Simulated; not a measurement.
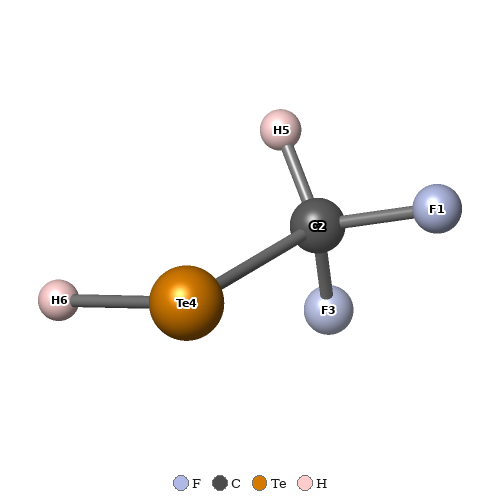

The system is CH₂F₂Te (SMILES FC(F)[TeH]) with the probe Li+; the picture shows it without the atoms that are moved over the map. The probe is moved over the plane through the molecule's long axis and the normal of its main plane. The first coordinate is: x of the probe's Li atom; the second: z of the probe's Li atom. Nothing is relaxed (molecule and probe rigid). Grid: 13 × 11 points. At 29 points there is no value (left out of the scan, as a rule where atoms come close). Points are written as (first, second). Energies: kcal/mol, counted from the lowest grid point. Level of theory: RKS PBE0-D4/def2-SVP.

Range: x of the probe's Li atom from −5.34 to 5.34 Å; z of the probe's Li atom from −4.45 to 4.45 Å.

Q: Predict the map.

A: The lowest grid point is at (−1.78 Å, −1.78 Å) [nearest 1 F at 2.13 Å]. The highest grid point, (−0.89 Å, 2.67 Å) [nearest 1 H at 1.29 Å], lies 44.3 kcal/mol above the lowest.

| z of the probe's Li atom ↓, x of the probe's Li atom → | −5.34 | −4.45 | −3.56 | −2.67 | −1.78 | −0.89 | 0.00 | 0.89 | 1.78 | 2.67 | 3.56 | 4.45 | 5.34 |
| --- | --- | --- | --- | --- | --- | --- | --- | --- | --- | --- | --- | --- | --- |
| 4.45 | 26.7 | 27.0 | 27.4 | 27.8 | 28.1 | 28.2 | 27.5 | 25.8 | 23.9 | 23.1 | 23.7 | 24.9 | 25.9 |
| 3.56 | 26.4 | 26.6 | 26.8 | 26.9 | 26.9 | 27.0 | 25.9 | 21.8 | 17.5 | 16.3 | 18.3 | 21.7 | 24.5 |
| 2.67 | 25.8 | 25.6 | 25.2 | 24.4 | 26.6 | 44.3 | – | 20.8 | 13.3 | 9.8 | 11.6 | 17.1 | 22.4 |
| 1.78 | 25.0 | 24.0 | 22.0 | 19.6 | 32.7 | – | – | – | – | – | 13.2 | 14.5 | 20.6 |
| 0.89 | 24.0 | 21.8 | 17.4 | 13.1 | – | – | – | – | – | – | – | 16.5 | 20.2 |
| 0.00 | 23.1 | 19.9 | 13.3 | 5.7 | – | – | – | – | – | – | – | 20.0 | 20.9 |
| −0.89 | 22.7 | 19.4 | 12.5 | 2.8 | 17.4 | – | – | – | – | – | – | 18.7 | 21.4 |
| −1.78 | 22.7 | 20.1 | 14.9 | 6.6 | 0.0 | 0.6 | 5.1 | – | – | – | 17.4 | 16.8 | 21.7 |
| −2.67 | 23.0 | 21.4 | 18.3 | 13.6 | 8.4 | 4.7 | 3.6 | 3.4 | 5.3 | 7.1 | 11.5 | 17.4 | 22.4 |
| −3.56 | 23.5 | 22.4 | 20.9 | 18.6 | 16.0 | 13.6 | 11.3 | 9.3 | 9.1 | 11.5 | 15.9 | 20.5 | 23.5 |
| −4.45 | 23.9 | 23.2 | 22.4 | 21.4 | 20.3 | 19.2 | 18.0 | 17.1 | 17.1 | 18.4 | 20.6 | 22.8 | 24.4 |

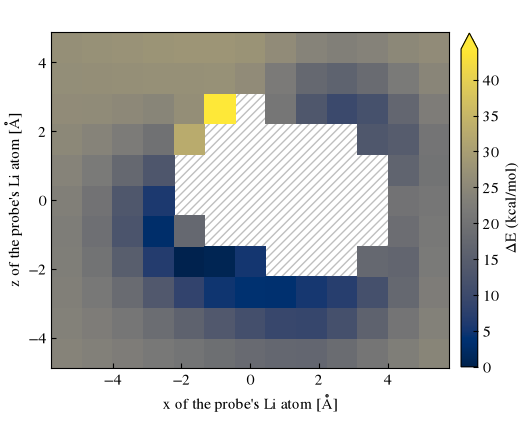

The picture shows one coloured cell a grid point, one colour for all values above the top of the scale, hatched blanks where no value was computed.

Each point was launched as `dft run input.yaml --threads 1 --pin off --max-ram 2560MiB --backend cpu --events-out ev --progress --plain --runs-dir out`. The whole map (114 points run) took 7.4 min on 1 thread of Intel(R) Xeon(R) Platinum 8488C (Sapphire Rapids) (shared host).
